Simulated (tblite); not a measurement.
## Run report: TiCl₂O (charge −1), frequency calculation

The run: frequency calculation of TiCl₂O, charge −1, multiplicity 2. Method and program: GFN2-xTB harmonic vibrations, gas phase (tblite 0.8.0).

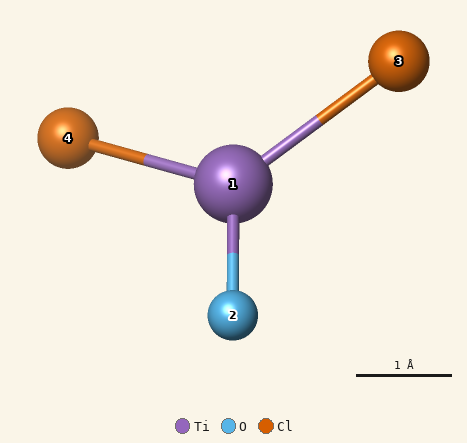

*The structure as given in the input (ball-and-stick view, seen at a tilt; atoms are numbered from 1 in the order of the input). Sticks mark near contacts.*

Bond lengths as drawn: Cl–Ti 2.18 Å and O–Ti 1.60 Å.

Key numbers:

```csv
quantity,value
outcome,converged
total energy,−411.3277 eV
zero-point energy,2.8280 kcal/mol
hardware,"1 CPU thread, shared host"
peak memory,0.43 GiB
```

Input file:
```
{"job": {"kind": "ir", "xc": "GFN2-xTB", "basis": "xTB"}, "charge": -1, "multiplicity": 2}
Ti     0.125325     0.000374    -0.022962
O      1.727999    -0.072693    -0.035970
Cl    -0.823117     1.958229    -0.088944
Cl    -0.989495    -1.867013     0.055630
```

The first line tells a small driver script what to run in tblite; the rest is the geometry in Å.

Run as:
```bash
OMP_NUM_THREADS=1 python <driver script> task.json out
```

The program's output:
```
mode    cm-1     km/mol
  1      82.9     58.60
  2      97.0      2.69
  3     172.7     39.01
  4     306.1      3.63
  5     403.5    131.17
  6     916.2     81.27
ZPE 11.833  H(298)-E 29.317  G(298)-E -69.820 kJ/mol  S 332.51 J/(mol K)
```

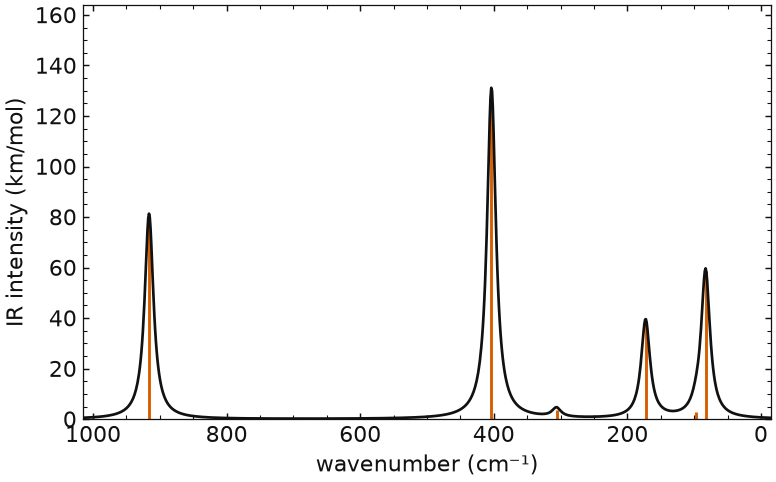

*Harmonic infrared spectrum, unscaled: sticks (degenerate modes added up, dark ones marked on the axis) with a Lorentzian envelope of 16 cm⁻¹ full width, scaled to the tallest stick.*

6 modes from 83 to 916 cm⁻¹, none imaginary. The strongest line is at 404 cm⁻¹ (131 km/mol). All modes, in cm⁻¹ (km/mol): 83 (59), 97 (2.7), 173 (39), 306 (3.6), 404 (131), 916 (81).

Cost: the GFN2-xTB harmonic vibrations run behind this (4 atoms in its input) took 0.08 s of wall time on one thread of Arm Neoverse V2. The machine was shared, so the time is rough.
